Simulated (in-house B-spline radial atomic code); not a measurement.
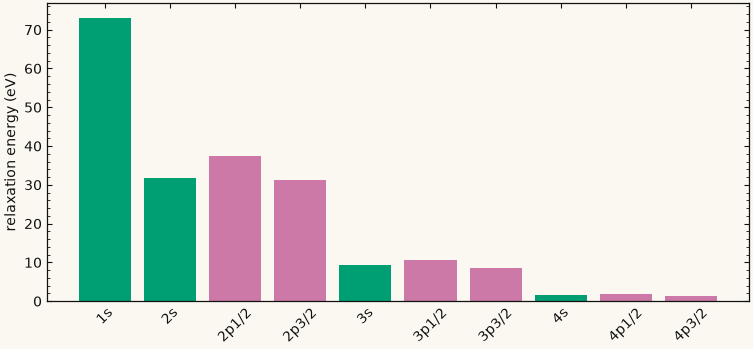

The Np⁴⁹⁺ ion; electrons: [Kr] 4d8 (open shells shared over both j by 2j + 1). The calculation used an in-house B-spline radial code at this level: Dirac-Hartree-Fock, average of configuration, Fermi nucleus, basis-set limit. One electron is taken from each of the shells shown in turn, and the ion is relaxed; bars are coloured by l. The plot shows the relaxation energy, Koopmans' value −ε less the difference of self-consistent energies.

> Which hole relaxes most, and what are the binding energies?

Among the shells shown the largest bar is that of 1s. 1s: −ε = 121.9 keV, relaxed 121.9 keV, relaxation 73.1 eV; 2s: −ε = 25.00 keV, relaxed 24.97 keV, relaxation 31.6 eV; 2p1/2: −ε = 24.17 keV, relaxed 24.14 keV, relaxation 37.3 eV; 2p3/2: −ε = 20.13 keV, relaxed 20.10 keV, relaxation 31.3 eV; 3s: −ε = 8151 eV, relaxed 8142 eV, relaxation 9.38 eV; 3p1/2: −ε = 7781 eV, relaxed 7771 eV, relaxation 10.5 eV; 3p3/2: −ε = 6818 eV, relaxed 6810 eV, relaxation 8.56 eV; 4s: −ε = 3619 eV, relaxed 3618 eV, relaxation 1.62 eV.

Cost: 11 timed runs behind this took 0.29 to 0.41 s of wall time each (median 0.3 s), on one thread (processor not recorded).
